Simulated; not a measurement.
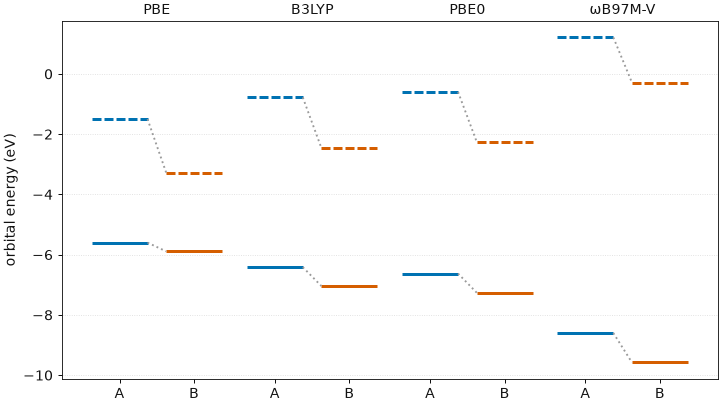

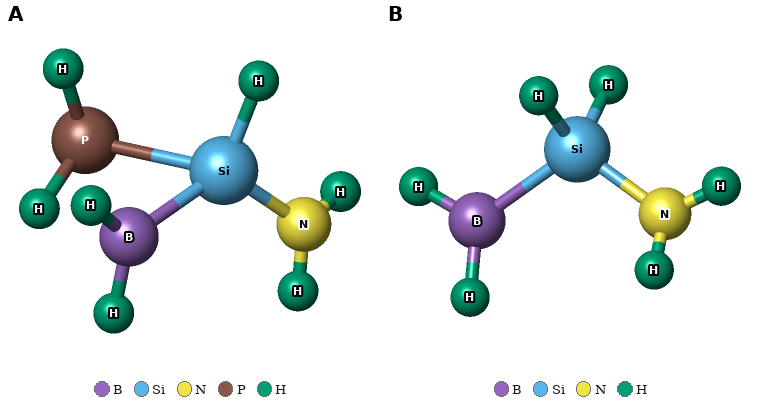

One change: A, BSiPNH₇ (SMILES B[Si@@H](N)P), becomes B, BSiNH₆ (SMILES B[SiH2]N). PH₂ on Si is replaced by H. HOMO (solid) and LUMO (dashed) computed in def2-TZVPP at PBE0-D4/def2-TZVP geometries, both minima by their frequencies, gas phase. Empty levels above zero depend strongly on the basis.

**What does the change do to HOMO and LUMO?**

PBE: the HOMO falls by 0.29 eV, the LUMO falls by 1.77 eV, and the separation goes from 4.10 to 2.62 eV. B3LYP: the HOMO falls by 0.63 eV, the LUMO falls by 1.68 eV, and the separation goes from 5.64 to 4.58 eV. PBE0: the HOMO falls by 0.63 eV, the LUMO falls by 1.66 eV, and the separation goes from 6.03 to 5.01 eV. ωB97M-V: the HOMO falls by 0.98 eV, the LUMO falls by 1.50 eV, and the separation goes from 9.81 to 9.29 eV.

**Do the functionals agree on the effect?**

They agree on the direction for both levels; the HOMO shift lies between −0.98 and −0.29 eV and the LUMO shift between −1.77 and −1.50 eV, while the separations themselves differ by up to 6.7 eV between functionals.
